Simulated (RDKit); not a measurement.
**C2H4S (ethanethial): levels of theory compared**

We compute a comparison of 3 runs (MMFF94, UFF, extended Hückel) of C2H4S (ethanethial). 

The calculation is run with RDKit 2026.09.1.

**1. The system as given**

C2H4S has 7 atoms, charge 0, and is taken as a singlet. As SMILES, `CC=S`. The coordinates come from a GFN2-xTB relaxation.

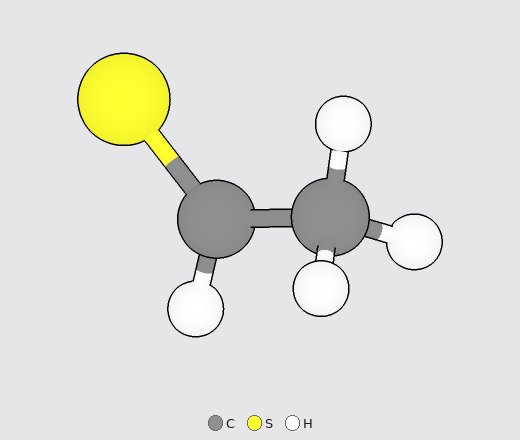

Viewed from a chosen angle; carbon grey, sulfur yellow, hydrogen white.

**2. A single-point energy at MMFF94 (run 1)**

mol.sdf

```

     RDKit          3D

  7  6  0  0  0  0  0  0  0  0999 V2000
   -0.5607    0.3448   -0.1423 C   0  0  0  0  0  0  0  0  0  0  0  0
    0.6799   -0.4288    0.0778 C   0  0  0  0  0  0  0  0  0  0  0  0
    1.3469   -0.7021    1.5224 S   0  0  0  0  0  0  0  0  0  0  0  0
   -1.3028   -0.2804   -0.6417 H   0  0  0  0  0  0  0  0  0  0  0  0
   -0.3578    1.1886   -0.8036 H   0  0  0  0  0  0  0  0  0  0  0  0
   -0.9654    0.7090    0.7983 H   0  0  0  0  0  0  0  0  0  0  0  0
    1.1599   -0.8310   -0.8108 H   0  0  0  0  0  0  0  0  0  0  0  0
  2  1  1  0
  3  2  2  0
  4  1  1  0
  5  1  1  0
  6  1  1  0
  7  2  1  0
M  END
$$$$
```

ff.py

```python
# MMFF94 energy with RDKit
import json
import numpy as np
from rdkit import Chem
from rdkit.Chem import AllChem

molecule = Chem.MolFromMolFile("mol.sdf", removeHs=False)
symbols = [a.GetSymbol() for a in molecule.GetAtoms()]
start = molecule.GetConformer().GetPositions().copy()

props = AllChem.MMFFGetMoleculeProperties(molecule, mmffVariant="MMFF94")
ff = AllChem.MMFFGetMoleculeForceField(molecule, props)
e = ff.CalcEnergy()
g = np.array(ff.CalcGrad()).reshape(-1, 3)
print(f"MMFF94 energy {e:.5f} kcal/mol, gradient norm {np.linalg.norm(g):.4f} kcal/mol/angstrom")
print("atom  type  charge   gradient")
for i, a in enumerate(symbols):
    print(f"{a:<2}{i + 1:<3} {props.GetMMFFAtomType(i):4d} {props.GetMMFFPartialCharge(i):8.4f}  " + " ".join(f"{c:9.4f}" for c in g[i]))
names = ["Bond", "Angle", "StretchBend", "Oop", "Torsion", "VdW", "Ele"]
terms = []
for name in names:
    for other in names:
        getattr(props, f"SetMMFF{other}Term")(other == name)
    terms.append(AllChem.MMFFGetMoleculeForceField(molecule, props).CalcEnergy())
    print(f"{name:<12} {terms[-1]:11.5f} kcal/mol")
json.dump(dict(symbols=symbols, start=start.tolist(), energy=e, gradient=g.tolist(), charges_other=[props.GetMMFFPartialCharge(i) for i in range(len(symbols))], atom_types=[str(props.GetMMFFAtomType(i)) for i in range(len(symbols))], energy_term_names=names, energy_terms=terms), open("results.json", "w"))
```

On the command line:

```console
$ python ff.py
```

What it wrote:

```text
MMFF94 energy 5.20177 kcal/mol, gradient norm 58.0305 kcal/mol/angstrom
atom  type  charge   gradient
C 1      1   0.0610     7.7396   -4.7218    0.2973
C 2      3   0.2590     5.2579   -0.2582   31.7856
S 3     16  -0.3800   -15.3307    5.4190  -42.0033
H 4      5   0.0000     0.5795    2.8316   -0.4509
H 5      5   0.0000    -2.3822   -1.8719    0.1398
H 6      5   0.0000     4.9073   -3.3759   -2.2485
H 7      5   0.0600    -0.7715    1.9772   12.4800
Bond             1.10239 kcal/mol
Angle            0.99516 kcal/mol
StretchBend     -0.11718 kcal/mol
Oop              0.00005 kcal/mol
Torsion          0.96784 kcal/mol
VdW              2.25351 kcal/mol
Ele              0.00000 kcal/mol
```

Run time: 0.16 s. Hardware: 1 thread of Arm Neoverse V2, shared host.

**3. The energy at UFF (run 2)**

mol.xyz

```xyz
7

C     -0.560670     0.344790    -0.142330
C      0.679910    -0.428810     0.077780
S      1.346940    -0.702140     1.522380
H     -1.302840    -0.280410    -0.641670
H     -0.357840     1.188650    -0.803600
H     -0.965400     0.708960     0.798270
H      1.159890    -0.831050    -0.810830
```

job.py

```python
import json
import numpy as np
from rdkit import Chem
from rdkit.Chem import AllChem
from rdkit.Chem import rdDetermineBonds

molecule = Chem.MolFromXYZFile("mol.xyz")
rdDetermineBonds.DetermineBonds(molecule, charge=0)
print("perceived SMILES:", Chem.MolToSmiles(Chem.RemoveHs(molecule)))
symbols = [a.GetSymbol() for a in molecule.GetAtoms()]
start = molecule.GetConformer().GetPositions().copy()

ff = AllChem.UFFGetMoleculeForceField(molecule)
e = ff.CalcEnergy()
g = np.array(ff.CalcGrad()).reshape(-1, 3)
print(f"UFF energy {e:.5f} kcal/mol, gradient norm {np.linalg.norm(g):.4f} kcal/mol/angstrom")
json.dump(dict(symbols=symbols, start=start.tolist(), energy=e, gradient=g.tolist()), open("results.json", "w"))
```

On the command line:

```console
$ python job.py
```

What it wrote:

```text
perceived SMILES: CC=S
UFF energy 22.07306 kcal/mol, gradient norm 291.1244 kcal/mol/angstrom
```

It took 0.14 s on 1 thread of Arm Neoverse V2, shared host.

**4. Energy and one-electron properties at extended Hückel (run 3)**

mol.xyz is that of step 3.

job.py

```python
# eht eht with RDKit
import json
import numpy as np
from rdkit import Chem
from rdkit.Chem import AllChem
from rdkit.Chem import rdDetermineBonds
from rdkit.Chem import rdEHTTools

molecule = Chem.MolFromXYZFile("mol.xyz")
symbols = [a.GetSymbol() for a in molecule.GetAtoms()]
start = molecule.GetConformer().GetPositions().copy()

ok, res = rdEHTTools.RunMol(molecule, keepOverlapAndHamiltonianMatrices=True)
if not ok:
    raise RuntimeError("the extended Hueckel run failed")
eps = np.array(res.GetOrbitalEnergies())
nel = res.numElectrons
homo = (nel + 1) // 2 - 1
print(f"{res.numOrbitals} orbitals, {nel} valence electrons, sum of one-electron energies {res.totalEnergy:.4f} eV")
for i in range(max(0, homo - 3), min(len(eps), homo + 4)):
    print(f"{i + 1:4d} {eps[i]:10.4f} eV", "(HOMO)" if i == homo else "(LUMO)" if i == homo + 1 else "")
q = np.array(res.GetAtomicCharges())
print("Mulliken charges:", " ".join(f"{a}{i + 1}={c:+.3f}" for i, (a, c) in enumerate(zip(symbols, q))))
op = res.GetReducedOverlapPopulationMatrix()
pairs = [(k, i, op[i * (i + 1) // 2 + k]) for i in range(len(symbols)) for k in range(i) if abs(op[i * (i + 1) // 2 + k]) > 0.1]
print("reduced overlap populations above 0.1")
for k, i, p in pairs:
    print(f"  {symbols[k]}{k + 1}-{symbols[i]}{i + 1} {p:7.3f}")
json.dump(dict(symbols=symbols, start=start.tolist(), energy=res.totalEnergy * 23.060548, homo=eps[homo], lumo=eps[homo + 1] if homo + 1 < len(eps) else None, orbital_energies=eps.round(4).tolist(), charges_mulliken=q.tolist(), bond_orders=[[k + 1, i + 1, round(p, 4)] for k, i, p in pairs], nel=nel), open("results.json", "w"))
```

On the command line:

```console
$ python job.py
```

What it wrote:

```text
16 orbitals, 18 valence electrons, sum of one-electron energies -300.1063 eV
   6   -14.6689 eV
   7   -12.6470 eV
   8   -12.4003 eV
   9   -10.5530 eV (HOMO)
  10    -8.6877 eV (LUMO)
  11     4.0538 eV
  12     5.2480 eV
Mulliken charges: C1=-0.070 C2=-0.064 S3=+0.031 H4=+0.032 H5=+0.032 H6=+0.024 H7=+0.014
reduced overlap populations above 0.1
  C1-C2   0.805
  C2-S3   1.137
  C1-H4   0.777
  C1-H5   0.778
  C1-H6   0.793
  C2-H7   0.793
```

It took 0.14 s on 1 thread of Arm Neoverse V2, shared host.

Atomic charges (e):

```tsv
atom	Mulliken
C1	-0.070
C2	-0.064
S3	+0.031
H4	+0.032
H5	+0.032
H6	+0.024
H7	+0.014
```

**5. The series**

```tsv
run	level	task	energy (Eh)	largest force (eV/Å)	wall time
1	MMFF94	energy	0.008290	1.953	0.16 s
2	UFF	energy	0.035176	9.095	0.14 s
3	extended Hückel	properties	-11.028703	–	0.14 s
```

**6. Results**

```
                      quantity         value
run 3: sum of orbital energies  -11.02870 Eh
            run 3: HOMO energy     -10.55 eV
            run 3: LUMO energy      -8.69 eV
          run 3: HOMO–LUMO gap       1.87 eV
```

**Reading.** Force-field and semi-empirical energies have zeros of their own, so their totals don't compare. All runs together took 0.44 s, the longest 0.16 s.
